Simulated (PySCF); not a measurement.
## Electronic structure of C4H10Cl2Si2 (SMILES Cl[SiH2]C[SiH2]C1(Cl)CC1) in real space

```yaml
atoms:
  - { symbol: Cl, position_ang: [3.0741, -0.8900, -2.1567] }
  - { symbol: Si, position_ang: [2.7280, -0.4737, -0.2174] }
  - { symbol: C, position_ang: [1.5441, 1.0129, -0.0959] }
  - { symbol: Si, position_ang: [-0.0702, 0.9582, -1.0986] }
  - { symbol: C, position_ang: [-1.1555, -0.4699, -0.4872] }
  - { symbol: Cl, position_ang: [-0.5042, -2.0514, -0.9608] }
  - { symbol: C, position_ang: [-1.8707, -0.4256, 0.8294] }
  - { symbol: C, position_ang: [-2.6498, -0.3752, -0.4458] }
  - { symbol: H, position_ang: [2.1897, -1.6560, 0.4436] }
  - { symbol: H, position_ang: [4.0131, -0.1127, 0.3863] }
  - { symbol: H, position_ang: [1.3031, 1.1628, 0.9564] }
  - { symbol: H, position_ang: [2.0841, 1.9069, -0.4094] }
  - { symbol: H, position_ang: [-0.8314, 2.1931, -0.8566] }
  - { symbol: H, position_ang: [0.1594, 0.7697, -2.5300] }
  - { symbol: H, position_ang: [-1.9182, -1.3302, 1.4168] }
  - { symbol: H, position_ang: [-1.7804, 0.4759, 1.4176] }
  - { symbol: H, position_ang: [-3.1010, 0.5587, -0.7457] }
  - { symbol: H, position_ang: [-3.2229, -1.2471, -0.7225] }
```

Geometry: GFN2-xTB.

The calculation used PBE0/pcSseg-1, SCF density, gas phase, non-relativistic in PySCF.

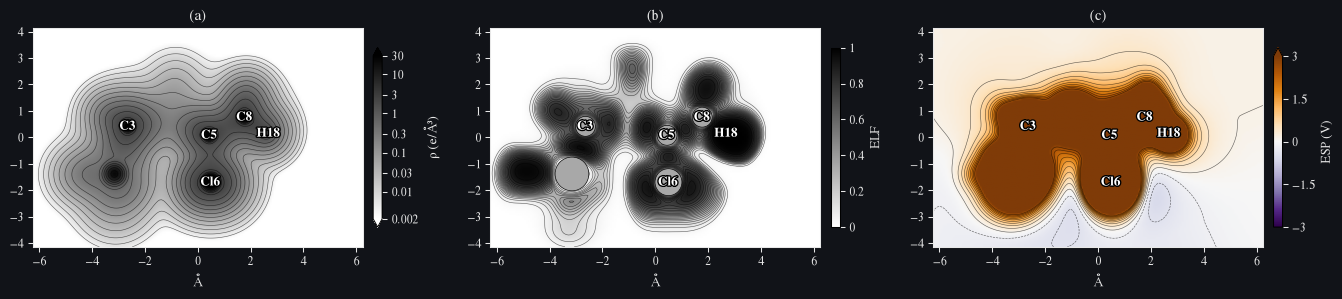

Figure 1. (a) total electron density; (b) electron localisation function; (c) electrostatic potential on the plane of atoms C5, C8 and H18. Grey discs cover the atomic cores in the ELF map.

**Interpret the plot.**

- The section cuts through C, Cl and H sites.
- C–C (1.50 Å): ρ is about 1.6 e/Å³ halfway; the ELF peaks at about 0.85 between the atoms (a covalent bond).
- C–Cl (1.77 Å): ρ is about 1.3 e/Å³ halfway; the ELF peaks at about 0.90 between the atoms; localised, covalent bonding.
- C–H (1.08 Å): ρ at the midpoint is about 2 e/Å³; the ELF climbs to about 1 towards the hydrogen, as it does in any bond to H; a covalent bond by its length.
- The ELF also peaks beside Cl6, away from the bonds: lone-pair regions.
- In this plane, outside the dense part of the molecule, the potential is most negative (−0.6 V) near Cl6.

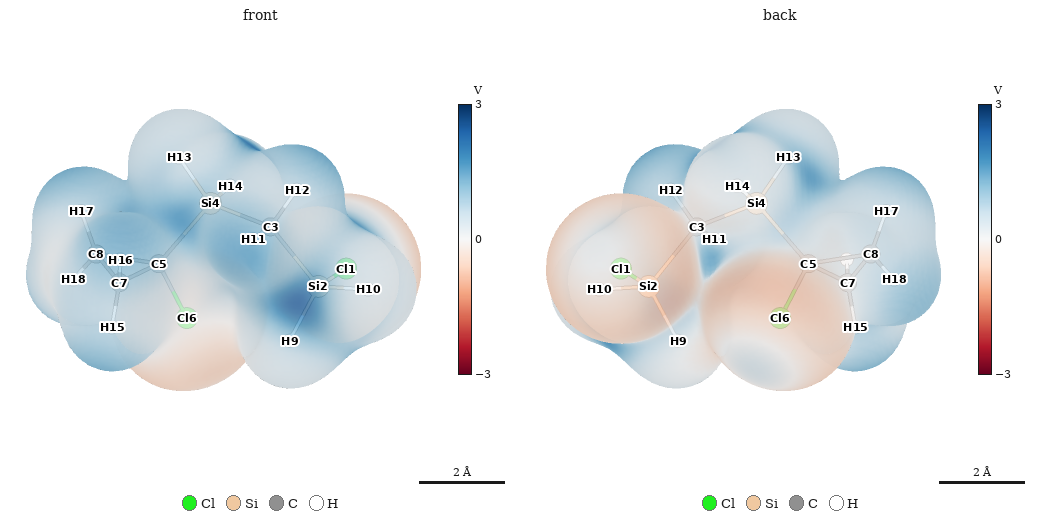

Figure 2. The electrostatic potential painted on the density surface at 0.004 e/bohr³, seen from the front and from behind; the colour scale runs from red (negative) to blue (positive).

**Which sites attract a positive test charge, and which a negative one?**

A positive charge is drawn to the negative regions and a negative charge to the positive ones. The most negative region (about −0.8 V, or −18 kcal/mol for a unit charge) lies over Cl1 and Cl6, the most positive (about +2.1 V, or +48 kcal/mol for a unit charge) over Si2 and Si4. Cl6 shows a σ-hole: about +0.5 V, or +12 kcal/mol for a unit charge at the tip opposite its bond, against about −0.5 V, or −12 kcal/mol for a unit charge on its flanks.

**What dipole moment does the calculation give?**

Its dipole moment is 3.25 D.

Run time: the PBE0/pcSseg-1 NMR shielding run behind this (18 atoms in its input) took 95 s of wall time on one thread of Arm Neoverse N1, with a peak memory of 1 GiB. The host was shared, so the time is rough.
